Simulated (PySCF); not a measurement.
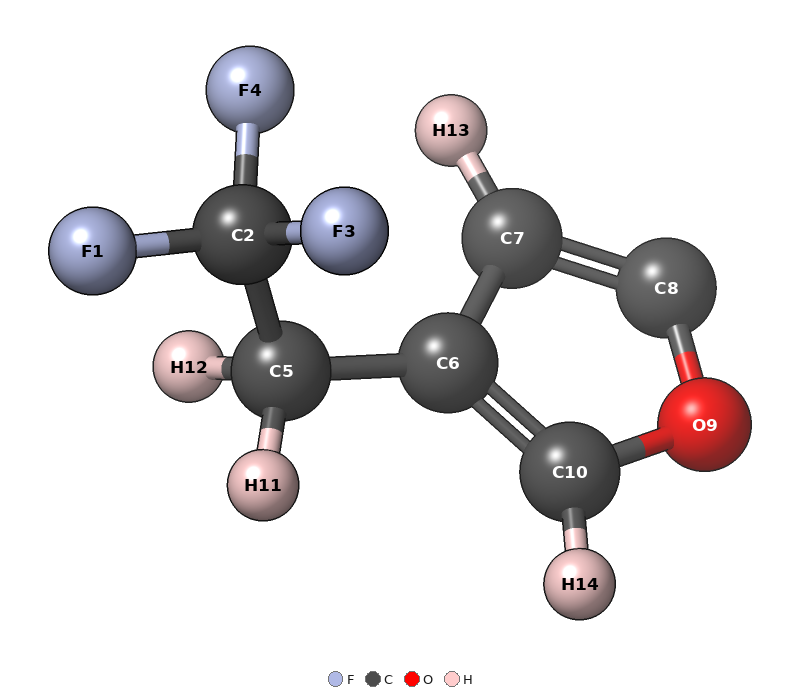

State: neutral, doublet. The geometry was computed by an optimisation with PBE0-D3(BJ)/def2-SVP. No frequency run is at hand to confirm it as a minimum. Method: UKS B3LYP, IGLO-III on C F O, pcH-1 on H, non-relativistic (PySCF 2.14.0).

Give the isotropic hyperfine couplings (Fermi-contact term alone) of F1, C2, F3, F4, C5, C6, C7, C8, O9, C10, H11, H12, H13, H14.

```
atom  isotope  a_iso (MHz)
  F1      19F          0.4
  C2      13C          0.5
  F3      19F         −0.3
  F4      19F         −1.3
  C5      13C          2.1
  C6      13C         34.9
  C7      13C         77.9
  C8      13C        637.4
  O9      17O       −129.1
 C10      13C         40.1
 H11       1H          9.1
 H12       1H          1.8
 H13       1H          7.0
 H14       1H          9.2
```

Run time: the PySCF run behind this (14 atoms in its input) took 2.8 min of wall time on one thread (processor not recorded).
